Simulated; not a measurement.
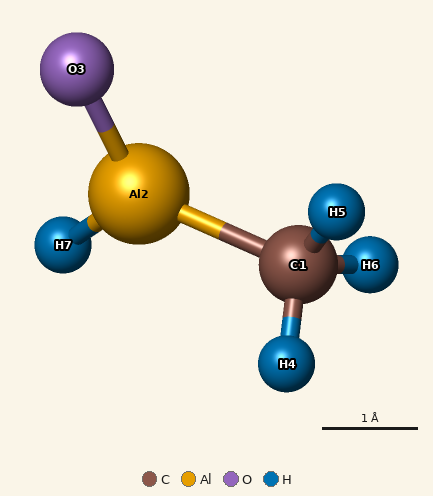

Fig. 1: The starting structure (ball-and-stick view, seen at a tilt; atoms are numbered from 1 in the order of the input). Sticks mark near contacts. Bond lengths as drawn: Al–C 1.94 Å, Al–H 1.59 Å, Al–O 1.70 Å and C–H 1.09 Å.

**Geometry relaxation of CH4AlO**

- system: CH4AlO, multiplicity 2
- method: PBE0/def2-SVP, UKS

Figures and captions count atoms from 1; the log counts them from 0 in places.

### Input file
```yaml
crystal:
  periodic: [false, false, false]
  atoms:
    - {symbol: C, position_ang: [-0.777900, 0.982200, -0.070900]}
    - {symbol: Al, position_ang: [0.579700, -0.394200, -0.239900]}
    - {symbol: O, position_ang: [0.544600, -1.676400, 0.876800]}
    - {symbol: H, position_ang: [-0.325100, 1.954500, 0.149300]}
    - {symbol: H, position_ang: [-1.491400, 0.755400, 0.724300]}
    - {symbol: H, position_ang: [-1.335700, 1.105000, -1.004800]}
    - {symbol: H, position_ang: [1.716800, -0.394500, -1.350200]}
basis:
  gaussian:
    orbitals: def2-SVP
magnetization:
  spin_polarized: true
  initial_magnetization: 1
hamiltonian:
  xc: {name: PBE0}
relax: {}
```

Machine: 1 thread of Arm Neoverse V1, 24 GiB of memory available, shared host.

Run as:
```bash
dft run in.yaml --threads 1 --pin off --max-ram 3480MiB --events-out events.jsonl --progress --plain --runs-dir runs
```

### What the program printed
```
The last accepted step is kept in runs//last_step.txt (removed where the run ends without a failure and the disk answers)
Functional definition: PBE0
  name "PBE0"
  parameter a = 0.25
  parameter kappa = 0.804
  parameter beta = 0.06672455060314922
  exchange = (1 - a)*pbe_x(kappa = kappa, mu = beta*pi^2/3) + a*exact_x
  correlation = pbe_c(beta = beta)
685 factors; integrals over basis functions are off by at most 4.1e-4 eV
mean field evaluation 1: about -9719.9704 eV, gradient 5.1e1 eV
mean field evaluation 2: about -9579.3387 eV, gradient 1.3e2 eV
mean field evaluation 4: about -9731.6820 eV, gradient 2.0e1 eV
mean field evaluation 8: about -9733.8021 eV, gradient 1.4e-1 eV
mean field evaluation 16: about -9733.8124 eV, gradient 2.8e-3 eV
mean field evaluation 32: about -9733.8124 eV, gradient 1.8e-6 eV
mean field -9733.81235726 eV, -357.7110063141 hartree, gradient 1.9e-6 eV, S^2 0.754365; 4 other end points of the search recorded, 0 dependent functions left out
the calculation of the forces begins
reference -9733.81238497 eV, -357.7110073326 hartree; 16, 15 occupied and 50, 51 virtual orbitals, 685 factors
relax step   1: F+E_penalty+E_count = -9733.81235726 eV  Δ(F+E_penalty+E_count) = +0.000e0 eV  max|allowed force component| = 8.671e-1 eV/Å  Δτ_max = 0.0000 Å  (96 SCF iters, accepted)
these checks for a lower state are left out or cut short: starts, cluster_reference, orbital_swaps, neighbouring_geometries, increment
685 factors; integrals over basis functions are off by at most 4.1e-4 eV
mean field -9733.83734782 eV, -357.7119247004 hartree, gradient 1.7e-5 eV, S^2 0.754300; 0 other end points of the search recorded, 0 dependent functions left out
the calculation of the forces begins
reference -9733.83737551 eV, -357.7119257182 hartree; 16, 15 occupied and 50, 51 virtual orbitals, 685 factors
relax step   2: F+E_penalty+E_count = -9733.83734782 eV  Δ(F+E_penalty+E_count) = -2.499e-2 eV  max|allowed force component| = 4.708e-1 eV/Å  Δτ_max = 0.0352 Å  (44 SCF iters, accepted)
these checks for a lower state are left out or cut short: starts, cluster_reference, orbital_swaps, neighbouring_geometries, increment
685 factors; integrals over basis functions are off by at most 4.1e-4 eV
mean field -9733.84578314 eV, -357.7122346929 hartree, gradient 5.7e-6 eV, S^2 0.754248; 0 other end points of the search recorded, 0 dependent functions left out
the calculation of the forces begins
reference -9733.84581076 eV, -357.7122357077 hartree; 16, 15 occupied and 50, 51 virtual orbitals, 685 factors
relax step   3: F+E_penalty+E_count = -9733.84578314 eV  Δ(F+E_penalty+E_count) = -8.435e-3 eV  max|allowed force component| = 2.604e-2 eV/Å  Δτ_max = 0.0301 Å  (47 SCF iters, accepted)
these checks for a lower state are left out or cut short: starts, cluster_reference, orbital_swaps, neighbouring_geometries, increment
685 factors; integrals over basis functions are off by at most 4.1e-4 eV
mean field evaluation 64: about -9733.8458 eV, gradient 4.1e-5 eV
mean field -9733.84583002 eV, -357.7122364156 hartree, gradient 1.7e-6 eV, S^2 0.754244; 0 other end points of the search recorded, 0 dependent functions left out
the calculation of the forces begins
reference -9733.84585763 eV, -357.7122374303 hartree; 16, 15 occupied and 50, 51 virtual orbitals, 685 factors
relax step   4: F+E_penalty+E_count = -9733.84583002 eV  Δ(F+E_penalty+E_count) = -4.688e-5 eV  max|allowed force component| = 9.305e-3 eV/Å  Δτ_max = 0.0029 Å  (67 SCF iters, accepted)
685 factors; integrals over basis functions are off by at most 4.1e-4 eV
mean field evaluation 96: about -9733.8458 eV, gradient 2.7e-4 eV
```

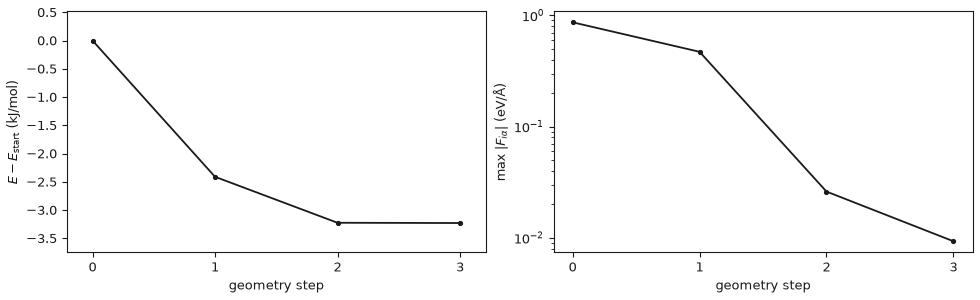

Fig. 2: Progress of the relaxation, step by step (the first geometry is step 0 here and step 1 in the log).

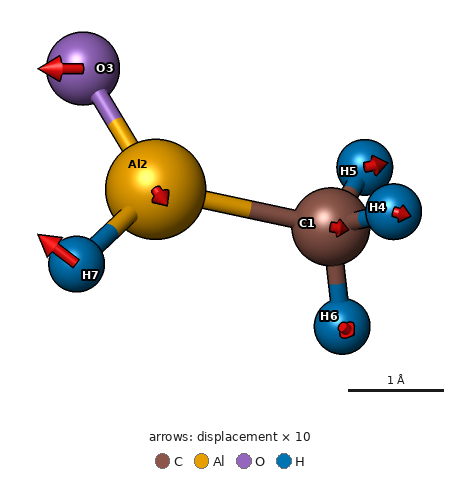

Fig. 3: The starting structure with the displacements as red arrows, magnified 10 times (ball-and-stick view, seen at a tilt). The two geometries are laid on each other by the best rigid fit. H7 moves most after the best rigid fit: 0.053 Å. By element the largest moves are H 0.053 Å, O 0.050 Å, Al 0.025 Å, C 0.021 Å. Among the contacts that change: Al2–O3 1.701 → 1.743 Å, C1–Al2 1.941 → 1.949 Å, C1–H4 1.095 → 1.103 Å. Among the angles that change: O3–Al2–H7 118.3° → 113.9°, C1–Al2–H7 124.2° → 127.5°. After 3 geometry steps the energy has fallen by 3.23 kJ/mol. The largest force component goes from 0.87 to 0.0093 eV/Å. (Atoms are counted from 1 in the order of the input.)

```
mean field -9733.84583002 eV, -357.7122364156 hartree, gradient 1.7e-6 eV, S^2 0.754244; 5 other end points of the search recorded, 0 dependent functions left out
the calculation of the forces begins
reference -9733.84585763 eV, -357.7122374303 hartree; 16, 15 occupied and 50, 51 virtual orbitals, 685 factors
Total energy: -9733.84585763 eV, -357.7122374303 hartree
Atom 0 at    -0.792884     0.996709    -0.068053 Å, force     0.009305    -0.004586    -0.003598 eV/Å
Atom 1 at     0.579274    -0.374247    -0.255548 Å, force    -0.006254     0.004177     0.000617 eV/Å
Atom 2 at     0.577565    -1.711222     0.862062 Å, force    -0.000502     0.000466    -0.000423 eV/Å
Atom 3 at    -0.330686     1.974409     0.148808 Å, force    -0.001475     0.000682     0.000237 eV/Å
Atom 4 at    -1.508650     0.771752     0.736720 Å, force    -0.000191    -0.000717     0.001314 eV/Å
Atom 5 at    -1.356993     1.110071    -1.008815 Å, force    -0.001909     0.000095     0.001098 eV/Å
Atom 6 at     1.743374    -0.435472    -1.330574 Å, force     0.001026    -0.000117     0.000755 eV/Å
Dipole moment:    -0.132894     0.388108    -0.194548 e Å
```

### Trajectory as extended XYZ (Å, eV, eV/Å), 4 frames, from step=1 to step=4
```
7
Properties=species:S:1:pos:R:3:forces:R:3 step=1 energy=-9733.81236
C    -0.7779    0.9822   -0.0709    0.0264  -0.0893   0.0506
Al    0.5797   -0.3942   -0.2399    0.1017   0.8671  -0.8305
O     0.5446   -1.6764    0.8768    0.0272  -0.8302   0.6731
H    -0.3251    1.9545    0.1493    0.1607   0.2193   0.0779
H    -1.4914    0.7554    0.7243   -0.2095  -0.0321   0.2064
H    -1.3357    1.1050   -1.0048   -0.1287  -0.0261  -0.2495
H     1.7168   -0.3945   -1.3502    0.0221  -0.1086   0.0719
7
Properties=species:S:1:pos:R:3:forces:R:3 step=2 energy=-9733.83735
C    -0.7889    0.9887   -0.0656    0.0153  -0.0135  -0.0008
Al    0.5815   -0.3815   -0.2520    0.0109   0.4663  -0.4059
O     0.5623   -1.6866    0.8653    0.0213  -0.4708   0.3751
H    -0.3249    1.9628    0.1534    0.0289   0.0618   0.0149
H    -1.5094    0.7674    0.7335   -0.0339  -0.0193   0.0436
H    -1.3452    1.1043   -1.0084   -0.0394   0.0065  -0.0585
H     1.7355   -0.4231   -1.3417   -0.0031  -0.0309   0.0315
7
Properties=species:S:1:pos:R:3:forces:R:3 step=3 energy=-9733.84578
C    -0.7932    0.9967   -0.0679    0.0242  -0.0064  -0.0175
Al    0.5791   -0.3756   -0.2547   -0.0185   0.0260  -0.0043
O     0.5793   -1.7114    0.8637   -0.0005  -0.0051   0.0037
H    -0.3298    1.9741    0.1499   -0.0075  -0.0099   0.0004
H    -1.5099    0.7714    0.7356   -0.0064   0.0020   0.0052
H    -1.3554    1.1111   -1.0101    0.0027  -0.0022   0.0132
H     1.7410   -0.4343   -1.3318    0.0059  -0.0044  -0.0008
7
Properties=species:S:1:pos:R:3:forces:R:3 step=4 energy=-9733.84583
C    -0.7929    0.9967   -0.0681    0.0093  -0.0046  -0.0036
Al    0.5793   -0.3742   -0.2555   -0.0063   0.0042   0.0006
O     0.5776   -1.7112    0.8621   -0.0005   0.0005  -0.0004
H    -0.3307    1.9744    0.1488   -0.0015   0.0007   0.0002
H    -1.5087    0.7718    0.7367   -0.0002  -0.0007   0.0013
H    -1.3570    1.1101   -1.0088   -0.0019   0.0001   0.0011
H     1.7434   -0.4355   -1.3306    0.0010  -0.0001   0.0008
```

### Summary

- outcome: converged
- total energy: −357.712237 hartree
- basis functions: 66
- largest force: 0.011 eV/Å
- ⟨S²⟩: 0.754
- SCF solution under orbital rotations: stable
- dipole moment: 2.18 D
- wall time: 23 s
- peak memory: 0.15 GiB
